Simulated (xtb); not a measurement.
# C2H9ClGeSi (SMILES CC[SiH2][GeH2][Cl]) at GFN1-xTB

What is the vertical singlet–triplet gap of C2H9ClGeSi at GFN1-xTB? 

The calculation is run with xtb 6.7.1.

17 further runs of the same task are left out: 17 set aside as unsound or not needed.

### 1 Starting point

C2H9ClGeSi has 14 atoms, charge 0, and is taken as a singlet. As SMILES, `CC[SiH2][GeH2][Cl]`. The shape comes from GFN2-xTB, which is rough for such elements, and wasn't checked as a minimum. This is one conformer, not always the lowest.

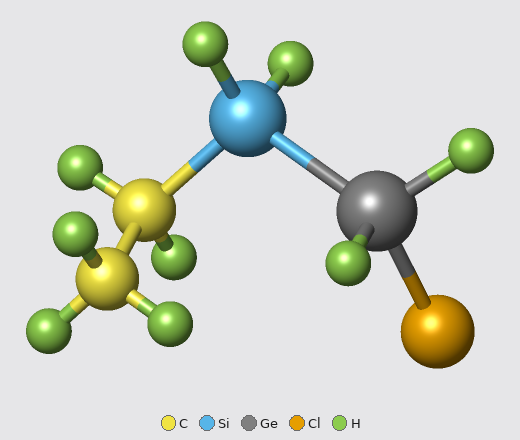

Viewed from a chosen angle; carbon yellow, silicon blue, germanium grey, chlorine amber, hydrogen green.

### 2 Energy and forces at GFN1-xTB

input.inp

```
$chrg 0
$spin 0
$end
```

coord

```
$coord
     -1.061610342292      2.126282040906      2.440713570783  c
      1.598235869902      1.220026083320      1.802439674929  c
      1.579527581268     -1.935457496842      0.075059921670  si
     -1.226866891891     -1.696879573608     -3.398200003608  ge
     -0.415286213148      1.350549466748     -5.877407295550  cl
     -2.175717276327      2.356280607535      0.721686406995  h
     -2.022838432844      0.776356183780      3.658471982753  h
     -1.008074401182      3.939946689016      3.410445428896  h
      2.708147611940      1.074025842931      3.533353216042  h
      2.525089842247      2.639115916607      0.625650525341  h
      4.133662514051     -2.566078001891     -0.796311691656  h
      0.692168884928     -3.944822182418      1.764928611355  h
     -4.035151091175     -1.349529014640     -2.812743952938  h
     -1.291287655479     -3.989835458706     -5.148048600489  h
$end
```

Command:

```sh
$ xtb -I input.inp --gfn 1 --grad --json -- coord > xtb.out 2> xtb.err
```

The log of the run:

```text
* xtb version 6.7.1
[...]
          :  # basis functions                  56          :
[...]
          :  # electrons                        32          :
[...]
          :  Hamiltonian                  GFN1-xTB          :
[...]
          :  net charge                          0          :
          :  unpaired electrons                  0          :
[...]
   *** convergence criteria satisfied after 12 iterations ***
[...]
         ::                     SUMMARY                     ::
         :::::::::::::::::::::::::::::::::::::::::::::::::::::
         :: total energy             -16.908537845234 Eh    ::
         :: gradient norm              0.035231410167 Eh/a0 ::
         :: HOMO-LUMO gap              4.619226642724 eV    ::
         ::.................................................::
         :: SCC energy               -17.052027815388 Eh    ::
         :: -> electrostatic           0.014180310689 Eh    ::
         :: repulsion energy           0.149489778239 Eh    ::
         :: dispersion energy         -0.005999808085 Eh    ::
         :: halogen bond corr.         0.000000000000 Eh    ::
         :: add. restraining           0.000000000000 Eh    ::
         :: total charge               0.000000000000 e     ::
         :::::::::::::::::::::::::::::::::::::::::::::::::::::
[...]
        16        2.0000           -0.4206989             -11.4478 (HOMO)
        17                         -0.2509454              -6.8286 (LUMO)
[...]
     #   Z sym  total        # sym  WBO       # sym  WBO       # sym  WBO
 ---------------------------------------------------------------------------
     1   6 c    3.998 --     2 c    0.985     8 h    0.984     7 h    0.981
                             6 h    0.971
     2   6 c    3.962 --     3 si   1.045     1 c    0.985     9 h    0.931
                            10 h    0.928
     3  14 si   4.106 --     2 c    1.045     4 ge   0.921    12 h    0.901
                            11 h    0.888
     4  32 ge   4.223 --     5 cl   1.326     3 si   0.921    14 h    0.908
                            13 h    0.906
     5  17 cl   1.423 --     4 ge   1.326
     6   1 h    1.004 --     1 c    0.971
     7   1 h    1.003 --     1 c    0.981
     8   1 h    1.008 --     1 c    0.984
     9   1 h    1.000 --     2 c    0.931
[...]
          | TOTAL ENERGY              -16.908537845234 Eh   |
          | GRADIENT NORM               0.035231410167 Eh/α |
          | HOMO-LUMO GAP               4.619226642724 eV   |
           -------------------------------------------------
[...]
```

Standard error:

```text
normal termination of xtb
```

Wall time 0.062 s (1 thread of Intel Xeon Platinum 8259CL at 2.50GHz (Skylake/Cascade Lake), shared host).

### 3 The triplet at the same level

.CHRG

```
0
```

.UHF

```
2
```

mol.coord

```
$coord
     -1.061610342292      2.126282040906      2.440713570783  c
      1.598235869902      1.220026083320      1.802439674929  c
      1.579527581268     -1.935457496842      0.075059921670  si
     -1.226866891891     -1.696879573608     -3.398200003608  ge
     -0.415286213148      1.350549466748     -5.877407295550  cl
     -2.175717276327      2.356280607535      0.721686406995  h
     -2.022838432844      0.776356183780      3.658471982753  h
     -1.008074401182      3.939946689016      3.410445428896  h
      2.708147611940      1.074025842931      3.533353216042  h
      2.525089842247      2.639115916607      0.625650525341  h
      4.133662514051     -2.566078001891     -0.796311691656  h
      0.692168884928     -3.944822182418      1.764928611355  h
     -4.035151091175     -1.349529014640     -2.812743952938  h
     -1.291287655479     -3.989835458706     -5.148048600489  h
$end
```

Command:

```sh
$ xtb --grad --gfn 1 --json -- mol.coord > run.log 2> xtb.err
```

The log of the run:

```text
* xtb version 6.7.1
[...]
          :  # basis functions                  56          :
[...]
          :  # electrons                        32          :
[...]
          :  Hamiltonian                  GFN1-xTB          :
[...]
          :  net charge                          0          :
          :  unpaired electrons                  2          :
[...]
   *** convergence criteria satisfied after 11 iterations ***
[...]
         ::                     SUMMARY                     ::
         :::::::::::::::::::::::::::::::::::::::::::::::::::::
         :: total energy             -16.731743151036 Eh    ::
         :: gradient norm              0.054254460980 Eh/a0 ::
         :: HOMO-LUMO gap              0.422697118091 eV    ::
         ::.................................................::
         :: SCC energy               -16.875233121190 Eh    ::
         :: -> electrostatic           0.007047312552 Eh    ::
         :: repulsion energy           0.149489778239 Eh    ::
         :: dispersion energy         -0.005999808085 Eh    ::
         :: halogen bond corr.         0.000000000000 Eh    ::
         :: add. restraining           0.000000000000 Eh    ::
         :: total charge               0.000000000000 e     ::
         :::::::::::::::::::::::::::::::::::::::::::::::::::::
[...]
        17        0.9997           -0.2258759              -6.1464 (HOMO)
        18        0.0003           -0.2103421              -5.7237 (LUMO)
[...]
     #   Z sym  total        # sym  WBO       # sym  WBO       # sym  WBO
 ---------------------------------------------------------------------------
     1   6 c    3.998 --     2 c    0.997     7 h    0.979     8 h    0.978
                             6 h    0.970
     2   6 c    3.943 --     1 c    0.997     3 si   0.946    10 h    0.932
                             9 h    0.923
     3  14 si   4.091 --     4 ge   1.019     2 c    0.946    12 h    0.894
                            11 h    0.892
     4  32 ge   4.257 --     5 cl   1.285     3 si   1.019    13 h    0.884
                            14 h    0.878
     5  17 cl   1.430 --     4 ge   1.285
     6   1 h    1.014 --     1 c    0.970
     7   1 h    1.010 --     1 c    0.979
     8   1 h    1.009 --     1 c    0.978
     9   1 h    1.009 --     2 c    0.923
[...]
          | TOTAL ENERGY              -16.731743151036 Eh   |
          | GRADIENT NORM               0.054254460980 Eh/α |
          | HOMO-LUMO GAP               0.422697118091 eV   |
           -------------------------------------------------
[...]
```

Standard error:

```text
normal termination of xtb
```

It took 0.071 s on 1 thread of Intel Xeon Platinum 8259CL at 2.50GHz (Skylake/Cascade Lake), shared host.

### 4 What came out

At GFN1-xTB:

```
                                        quantity          value
                           singlet: total energy   -16.90854 Eh
                          singlet: dipole moment         3.00 D
                            singlet: HOMO energy      -11.45 eV
                            singlet: LUMO energy       -6.83 eV
                          singlet: HOMO–LUMO gap        4.62 eV
                      singlet: dispersion energy  -15.75 kJ/mol
               singlet: largest force on an atom     1.112 eV/Å
                           triplet: total energy   -16.73174 Eh
                          triplet: dipole moment         2.56 D
            triplet: HOMO energy (partly filled)       -6.15 eV
                            triplet: LUMO energy       -5.72 eV
                      triplet: dispersion energy  -15.75 kJ/mol
               triplet: largest force on an atom     1.949 eV/Å
vertical energy of the triplet above the singlet       4.811 eV
```

In words: The method runs without spin polarisation, so open shells lack the exchange term that lowers high spin: such gaps come out too high and can have the wrong sign. The largest force (singlet) is 1.11 eV/Å: the shape isn't a stationary point for this species at this level. At this shape the triplet lies 4.81 eV (111 kcal/mol) above the singlet. Mulliken charges (triplet) run from -0.13 on C2 to +0.22 on Ge4.
